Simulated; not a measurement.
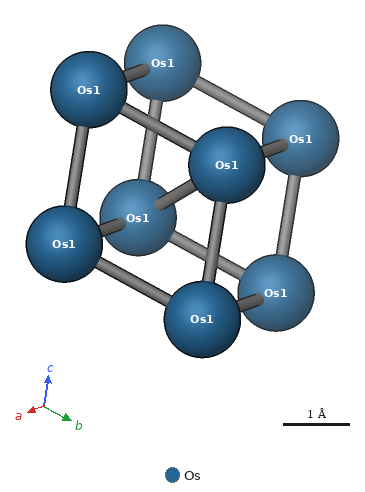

The structure (ball-and-stick view of the cell of the calculation, seen slightly off an axis; atoms are numbered from 1 in the order of the input). An atom can appear more than once, as a periodic image. Near neighbours in the periodic cell (some may lie outside the picture): Os has 8 Os at 2.41 Å.

## Os: single-point calculation

Os (Im-3m, 1 atom in the cell), computed with DFT, PBEsol, all-electron datasets made for the crystal, no spin polarisation.

The run did not end well. Figures and captions count atoms from 1; the log counts them from 0 in places.

Log:
```
hamiltonian.pseudopotentials.datasets: crystal makes datasets for this crystal and solves the spheres of its atoms anew in each pass: cutoff 640.0 eV, the density's 2560.0 eV; recipe 9c3902c4a374.33, for an error of 0.50 meV an atom under PBE, 0.5 meV for the cell; an energy difference from a run of another recipe may be off by several times the error for the cell, under r2SCAN by more, where some 0.1 meV an atom stays at smaller errors; Os in spheres of 1.201 Å, 30 of its electrons in bands
Engine: dft, aarch64-unknown-linux-gnu
Pseudopotentials: kind: all_electron
Pseudopotential: Os, paw, valence charge 30, recommended cutoff 640 eV (normal), crystal/all_electron/pbesol/scalar/gaussian/Os, Koelling and Harmon's equation, gaussian nucleus
Functional definition: PBEsol
  exchange = pbesol_x
  correlation = pbesol_c
Crystal: 1 atoms, lattice volume = 10.766 Å³
Basis set: ecut = 640 eV, 381 PW (Γ), exchange–correlation on 40×40×40 points (8 copies of the dense FFT grid, shifted against one another)
Bands: 19, of which v1, the nominal top of the filled ones, is band 15 counted from 1 (14 counted from 0)
Symmetry: 48 space group operations
Space group: Im-3m (ITA 229), of the structure as read, at distance tolerance 2.2e-5 Å
k-points: 220 of 6859
Non-local potential: Os, projectors of the file, l = 0: 2, l = 1: 2, l = 2: 1, l = 3: 2
PAW form: soft (Blöchl's): semilocal exchange-correlation on the pseudo side does not see the compensation charge
PAW one-centre angular grid: Os, 590 points (default); XC on its mesh's 1773 points in the sphere
Initial density: superposition of atomic densities (neutral atoms: chi_scale 0, normalization atom)
Initial wavefunctions: pseudopotential atomic-orbital guess
Functional: x = pbesol(κ = 0.804, μ = 0.12345679012345678), c = pbesol(β = 0.046)
iter 1 solved again at ethr=3.21e-3 eV; its pass at ethr=1.00e-1 eV (dr2=9.64e-1 eV) is discarded
SCF iter   1: F=—  HF=-469290.060935 eV  |F-HF|=—  |Δ(HF+E_count)|=         —  Δρ=1.07e-1  dr2=9.25e-1  ethr=3.21e-3  ⟨swp⟩=2.2  Hψ=20971  notcnv=0
preconditioner: auto → Kerker (q_TF=auto, 3.236 Å⁻¹)  [metal: Δε(μ)=0.016 eV  Ē_g=44.532 eV  σ=0.050 eV  W_gap=0.08  n_scr=12 (ndim 8)  ℏωp=59.9 eV  f_vac=0.000  D(μ)=1.09/eV (n_scr^D=12)]
SCF iter   2: F=—  HF=-469289.827512 eV  |F-HF|=—  |Δ(HF+E_count)|=   2.33e-1  Δρ=6.76e-2  dr2=3.71e-1  ethr=3.08e-3  ⟨swp⟩=2.0  Hψ=8360  notcnv=0
iter 3 solved again at ethr=3.46e-5 eV; its pass at ethr=1.24e-3 eV (dr2=1.04e-2 eV) is discarded
SCF iter   3: F=—  HF=-469289.672545 eV  |F-HF|=—  |Δ(HF+E_count)|=   1.55e-1  Δρ=1.36e-2  dr2=1.04e-2  ethr=3.46e-5  ⟨swp⟩=2.0  Hψ=19376  notcnv=0  defer=2
SCF iter   4: F=—  HF=-469289.690763 eV  |F-HF|=—  |Δ(HF+E_count)|=   1.82e-2  Δρ=2.28e-3  dr2=1.59e-4  ethr=3.46e-5  ⟨swp⟩=3.0  Hψ=11338  notcnv=0  defer=3
SCF iter   5: F=—  HF=-469289.688556 eV  |F-HF|=—  |Δ(HF+E_count)|=   2.21e-3  Δρ=1.28e-3  dr2=5.32e-5  ethr=5.29e-7  ⟨swp⟩=3.0  Hψ=10856  notcnv=0  defer=1
```

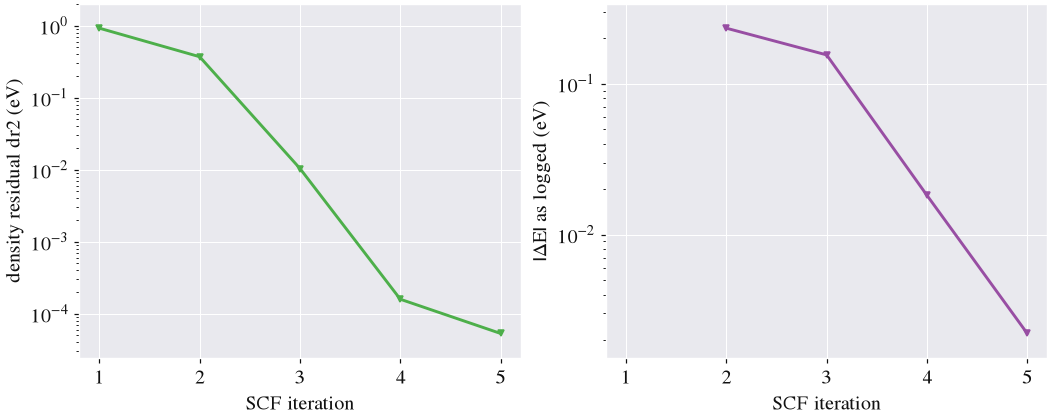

Convergence of the self-consistent field: density residual dr2 and size of the energy change against the SCF iteration. The residual is still falling at the last step (down to 5 × 10⁻⁵), so the run was stopped before it got there.

```
Error: did not converge after 5 iterations: onsite_residual = 8.75e-4 (threshold 3.12e-8), under the density mixer `msr1`, which `scf.mixing.algorithm: auto` chose by the deck's other keys (type `scf.mixing.algorithm: msr1` to keep it); raise `scf.max_iter`, which need not help a stalled SCF, or adjust the mixing (`scf.mixing`) or, under a smearing, its width (`scf.occupations.width`, in either direction: another width is another result); this SCF holds its density and magnetisation to the symmetry operations that it keeps, and cannot end on a state that breaks one of them: if the state sought breaks one, re-run with `crystal.symmetry.detect: false`, without `crystal.symmetry.time_reversal: true`, on a non-collinear deck whose state breaks time reversal, with `crystal.symmetry.time_reversal: false` beside it (there exact exchange or a DFT+U term alone can polarise the run; a magnetic state wants starting moments), where the deck allows it (that run may end on another state, and need not converge either); this run sums exchange and correlation on more points than the dense box has (`basis.xc_grid`), where a deck that converges on the dense box may not converge: try another level (where the key is left out runs that use forces, runs that use the stress, dielectric runs by a finite field, finite-displacement phonons, runs of phonons.displacement_patterns under a GGA or a meta-GGA, phonons by method: dfpt, dielectric runs by the response, runs on support functions, runs on PAW files under a meta-GGA or a hybrid on one, runs at kind: all_electron or under a hybrid on a GGA, runs under a text's formulas of a gradient, and runs on PAW files that evaluate rPW86 or Becke's exchange or LYP's correlation can take a finer level, which can go by the root key accuracy; a number is taken as typed), or, where it is served, `1`, the dense box, on which forces and the stress change with where the atoms sit on the grid; a lower level also moves a field's Born charges, by the response (dielectric, § Limitations, in the input reference) or by a finite field; under a meta-GGA, try another mixer (`scf.mixing.algorithm: anderson` or `broyden`); mind that the stability of the state on which such a run converges can go unchecked at the default of `scf.lower_state_search`; see `basis.xc_grid`, Limitations — the other mixer that `auto` picks from is left to try (`scf.mixing.algorithm: broyden`); it can need more iterations, either can converge an SCF that the other leaves open, and the two can end on different states; the input reference at `scf.mixing.algorithm` says more, and from which start to try it
```

The run was set up as follows.

Input:
```yaml
crystal:
  lattice:
    - [-1.3910170379, 1.3910170379, 1.3910170379]
    - [1.3910170379, -1.3910170379, 1.3910170379]
    - [1.3910170379, 1.3910170379, -1.3910170379]
  atoms:
    - { symbol: Os, position: [0.0, 0.0, 0.0] }
kpoints:
  mp_grid: { grid: [19, 19, 19] }
scf:
  occupations: { method: fermi_dirac, width: 0.05 }
  max_iter: 5
hamiltonian:
  xc: pbesol
  pseudopotentials: { kind: all_electron, datasets: crystal }
output:
  forces: true
  stress: true
  eigenvalues: true
```

Launched with:
```bash
dft run input.yaml --threads 1 --pin off --max-ram 2048MiB --backend cpu --events-out ev --progress --plain --runs-dir out
```

What the run reported:

```tsv
quantity	value
outcome	not converged
space group (tolerance 0.01 Å)	Im-3m (229)
hardware	1 thread of Arm Neoverse V1, 112 GiB of memory available, shared host
wall time	10 s
peak memory	0.49 GiB
```

What went wrong:

This input holds a deliberate fault: too few SCF iterations. The cap is below what the field needs. The run did not converge: “did not converge after 5 iterations: onsite_residual = 8.75e-4 (threshold 3.12e-8), under the density mixer `msr1`, which `scf.mixing.algorithm: auto` chose by the deck's other keys (type `scf.mixing.algorithm: msr1` to keep it) …” Its last values are not results.
